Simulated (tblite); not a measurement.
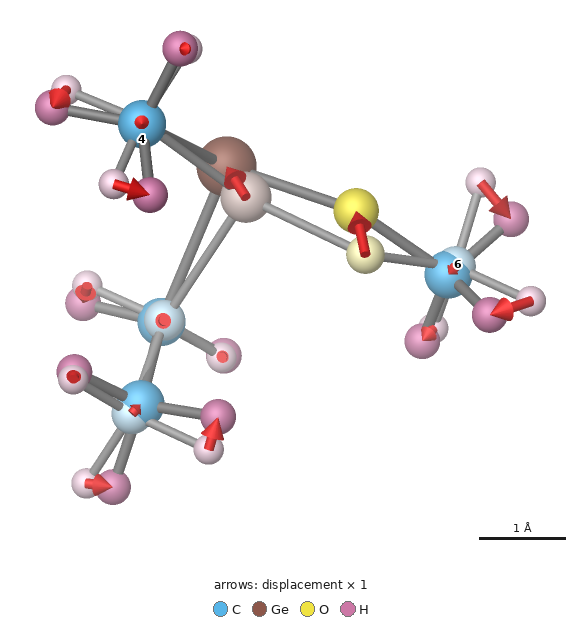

A relaxation of C₄H₁₁GeO (multiplicity 2). The starting structure is drawn faded, the final one solid; red arrows show the displacements, at their true length. The two geometries are superimposed by the best rigid fit.

Style: ball-and-stick. Shown at a tilt.

Computed with GFN2-xTB geometry optimisation, gas phase (tblite 0.8.0). 

What happened in the run?

The energy falls by 65.4 kJ/mol in 99 geometry steps. The O atom moves most after the best rigid fit: 0.66 Å. Largest moves by element: O 0.66 Å, H 0.61 Å, Ge 0.55 Å, C 0.17 Å. Near-neighbour distances that change, for instance: C–Ge 1.962 → 2.109 Å, C–Ge 1.953 → 2.048 Å, C–H 1.127 → 1.084 Å, C–H 1.113 → 1.094 Å. Among the angles between lasting bonds that change: Ge–O–C 106.9° → 129.8°, C–Ge–O 109.8° → 94.5°, C–Ge–O 110.1° → 102.8°. Among other motions, groups turn about Ge–O by about 35°, C–O by about 25°. The run took 0.5 s on 1 thread of Arm Neoverse V2 (shared host).
